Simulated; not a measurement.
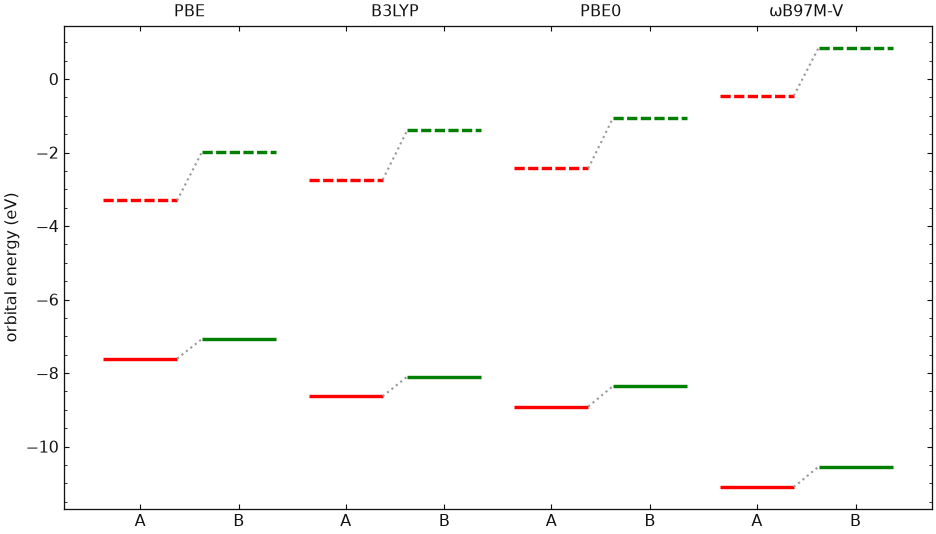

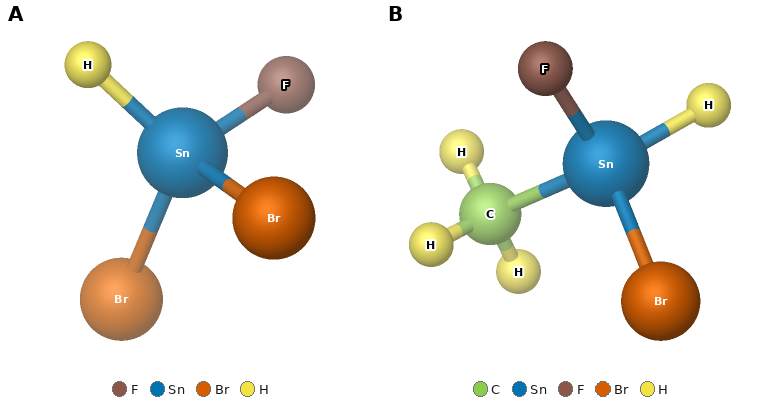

One change: A, SnHBr₂F (SMILES [F][SnH]([Br])[Br]), becomes B, CH₄BrFSn (SMILES [CH3][Sn@@H]([F])[Br]). Br on Sn is replaced by CH₃. HOMO (solid) and LUMO (dashed) computed in def2-TZVPP at PBE0-D4/def2-TZVP geometries, both minima by their frequencies, gas phase. Empty levels above zero depend strongly on the basis.

### What does the change do to HOMO and LUMO?

PBE: the HOMO rises by 0.53 eV, the LUMO rises by 1.31 eV, and the separation goes from 4.30 to 5.08 eV. B3LYP: the HOMO rises by 0.54 eV, the LUMO rises by 1.35 eV, and the separation goes from 5.89 to 6.71 eV. PBE0: the HOMO rises by 0.56 eV, the LUMO rises by 1.37 eV, and the separation goes from 6.48 to 7.29 eV. ωB97M-V: the HOMO rises by 0.55 eV, the LUMO rises by 1.30 eV, and the separation goes from 10.65 to 11.40 eV.

### Do the functionals agree on the effect?

They agree on the direction for both levels; the HOMO shift lies between 0.53 and 0.56 eV and the LUMO shift between 1.30 and 1.37 eV, while the separations themselves differ by up to 6.3 eV between functionals.

Caveats: core potentials past krypton; spin-orbit coupling is left out, and with Sn it can shift these values.
